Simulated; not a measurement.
# Bands of BP along high-symmetry lines

Two layers of BP, a = 3.191 Å in the plane. The plot shows bands computed with PBEsol (a plane-wave cutoff of 420 eV and 9 × 9 × 1 k-points). Dots are the computed points. Zero is the top of the valence band.

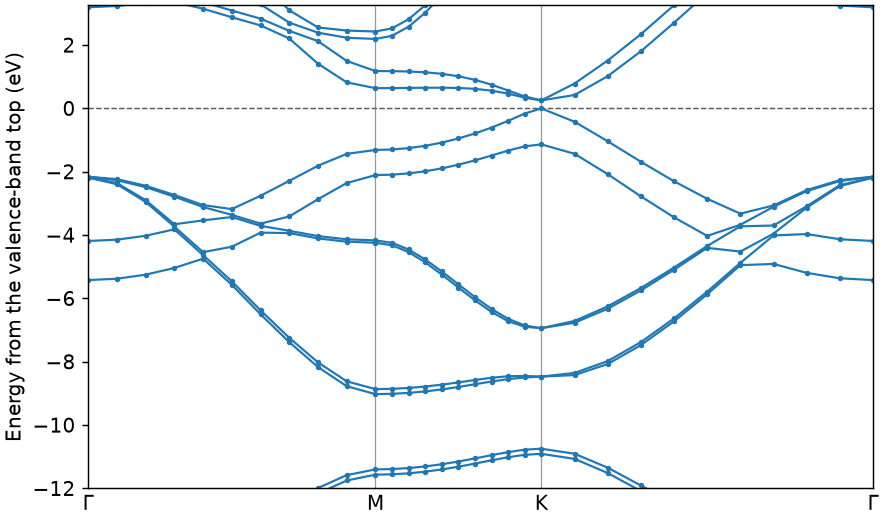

## Exercises

1. Where on the path does the valence band peak?
2. Where does the lowest empty state lie?
3. Is the gap on this path direct, and how large is it?

## Answers

1. At K.
2. At K.
3. Direct, 0.25 eV.

PBEsol as a rule gives too small a gap, so the measured one is probably larger.

Run time: 1.4 s on 4 threads of Intel Xeon 6975P-C (Granite Rapids), shared host (SCF and bands, PBEsol, BP, 4 atoms, k-mesh 9×9×1, cutoff 420 eV).
